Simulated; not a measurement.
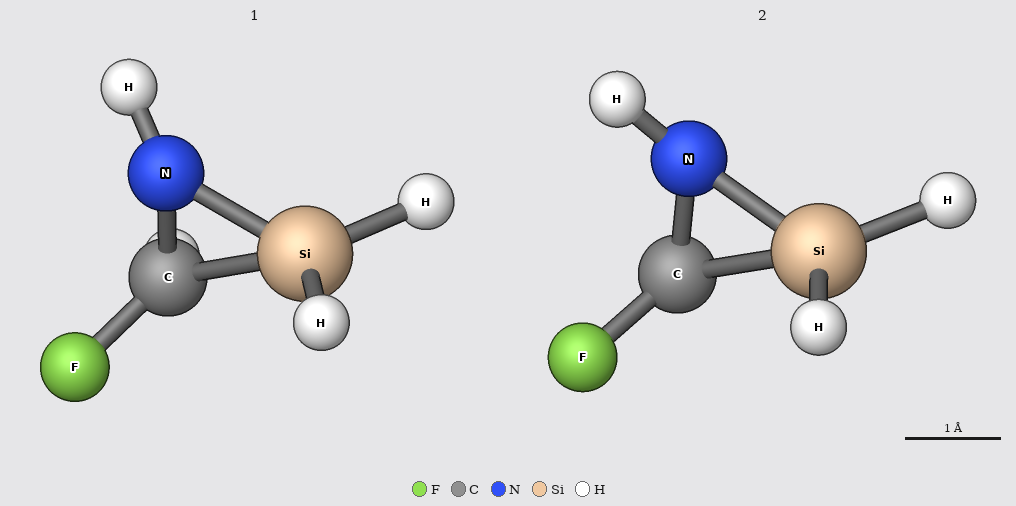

Two geometries of CH₄FNSi, drawn at one scale. One is the start of a relaxation, the other its converged end. The picture is a ball-and-stick view, seen at a tilt.

Method: RKS PBE0-D4/def2-TZVP. Settings: force threshold 0.005 eV/Å; at most 150 steps.

Which of the two is the end point?

Answer. Structure 1 is the relaxed one. The start comes from PBE-D4/def2-SVP. The atom that moves furthest after the best rigid fit is an H atom (0.34 Å). Largest moves by element: H 0.34 Å, N 0.34 Å, F 0.19 Å, Si 0.08 Å, C 0.07 Å. Among the contacts that change: C–Si 1.896 → 1.850 Å, N–Si 1.733 → 1.705 Å, H–Si 1.500 → 1.478 Å, C–H 1.111 → 1.091 Å. Bond angles that change, for instance: C–Si–H 128.0° → 120.1°, C–Si–H 116.4° → 123.7°, F–C–Si 116.9° → 123.6°. After 21 accepted moves (22 points after the start) the energy has fallen by 0.077 eV. The largest force component goes from 0.7 to 0.0023 eV/Å. The line search rejected the trial step at point 13 of the run, counted from 0.

The PBE0-D4/def2-TZVP relaxation behind this (8 atoms in its input) took 71 s of wall time on 2 threads of Arm Neoverse V1. Launch command: `dft run in.yaml --threads 2 --pin off --events-out ev --progress --plain --max-ram 4352MiB`. The host was shared with other jobs. The program was a development build.
